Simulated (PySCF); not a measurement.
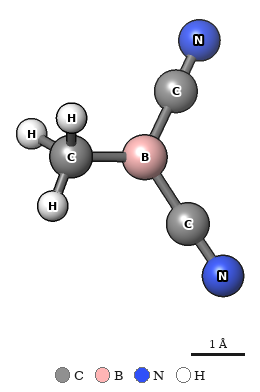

C$_{3}$H$_{3}$BN$_{2}$, before the relaxation. A ball-and-stick model, seen at a tilt.

The start comes from GFN2-xTB. Its atoms were then displaced at random by about 0.01 Å.

All numbers below come from PBE0-D3(BJ)/def2-SVP geometry optimisation, gas phase in PySCF.

```xyz
9

C    -1.0907   -0.4964    0.1394
B     0.3224    0.1105   -0.0495
C     1.5404   -0.7759   -0.0983
N     2.5150   -1.4555   -0.1296
C     0.5352    1.6085   -0.1940
N     0.6836    2.7539   -0.2856
H    -1.7670   -0.1183   -0.6527
H    -1.1341   -1.5513    0.1524
H    -1.5471   -0.0927    1.0843
```

Question: What does the optimiser find from here?

Answer: The atom that moves furthest after the best rigid fit is C3 (0.040 Å). By element the largest moves are C 0.040 Å, H 0.032 Å, N 0.028 Å, B 0.011 Å. Near-neighbour distances that change, for instance: C1–H8 1.056 → 1.096 Å, B2–C3 1.507 → 1.540 Å, C3–N4 1.189 → 1.161 Å, B2–C5 1.520 → 1.542 Å. Over 6 geometry steps the energy falls by 0.112 eV.

Final geometry:

```xyz
9

C    -1.1050   -0.4854    0.1327
B     0.3191    0.1009   -0.0521
C     1.5795   -0.7833   -0.0948
N     2.5104   -1.4760   -0.1238
C     0.5314    1.6224   -0.1879
N     0.6618    2.7712   -0.2879
H    -1.7756   -0.1000   -0.6545
H    -1.1448   -1.5808    0.1573
H    -1.5190   -0.0860    1.0775
```

The PBE0-D3(BJ)/def2-SVP geometry optimisation behind this (9 atoms in its input) took 15 s (wall time) on one thread of Intel Xeon 6975P-C, with a peak memory of 0.4 GiB. The host was shared, so the time is rough.
